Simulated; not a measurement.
# States layer by layer in S/Pt(110)

The density of states of S/Pt(110), projected onto the atoms of each layer (PBE, 4 × 6 k-points in the plane). Symbols along the top name the layers, the dashed line is the Fermi level. The brightest or darkest 1 % of values share one colour.

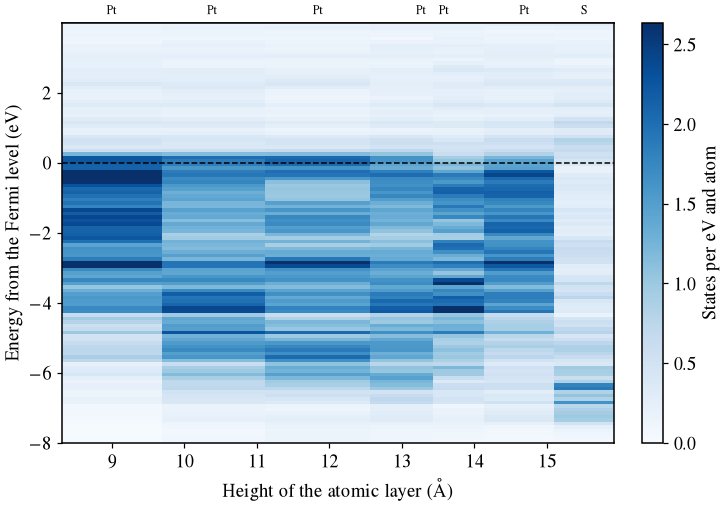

Within 1 eV of the Fermi level the Pt layer at 9.0 Å has the most states, 1.65 per eV and atom, and the S layer at 15.5 Å (one atom a cell, where full layers have four) the fewest, 0.44. There is one S atom to 43.5 Å² of surface. S sits on the upper face alone, in hollows; whether it would rather sit elsewhere isn't told here. The lower face is bare. Spin–orbit coupling is left out.

Values given without a source come from calculations.

The run (relaxation of atoms and DOS, PBE, Pt20S, 21 atoms, k-mesh 4×6×1, cutoff 420 eV) took 11 min on 4 threads of Arm Neoverse V1, shared host.
